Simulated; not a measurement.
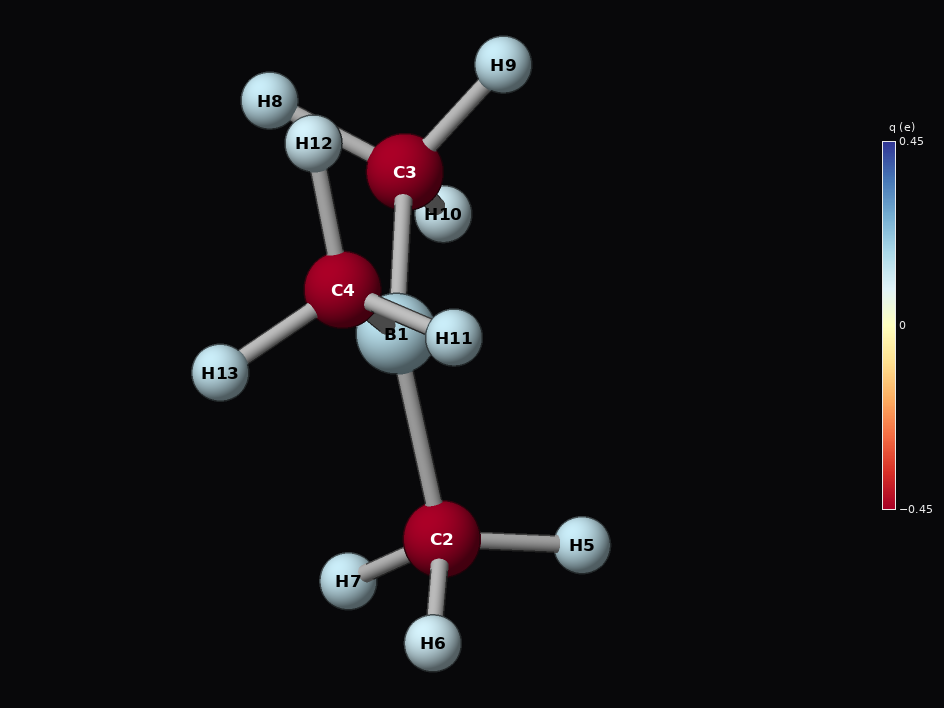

Atoms are coloured by their Mulliken charges. The computed geometry is a stationary point of PBE0-D4/def2-TZVP, a saddle point of order 2. Level of theory: RKS PBE0-D4/def2-TZVP.

### Which atom carries the highest charge (most positive or least negative)?

B1 (0.16 e).

### And the lowest?

C2, C3, C4 (−0.45 e).

Give the Mulliken charges atom by atom.

| atom | value (e) |
| --- | --- |
| B1 | 0.16 |
| C2 | −0.45 |
| C3 | −0.45 |
| C4 | −0.45 |
| H5 | 0.14 |
| H6 | 0.12 |
| H7 | 0.14 |
| H8 | 0.14 |
| H9 | 0.14 |
| H10 | 0.12 |
| H11 | 0.14 |
| H12 | 0.12 |
| H13 | 0.14 |

Mulliken values depend strongly on the basis set and can even reverse the polarity of a bond.

The PBE0-D4/def2-TZVP relaxation behind this (13 atoms in its input) needed 17 s of wall time on 8 threads of Intel Xeon 6975P-C. The host was shared, so the time is rough. The program was a development build.
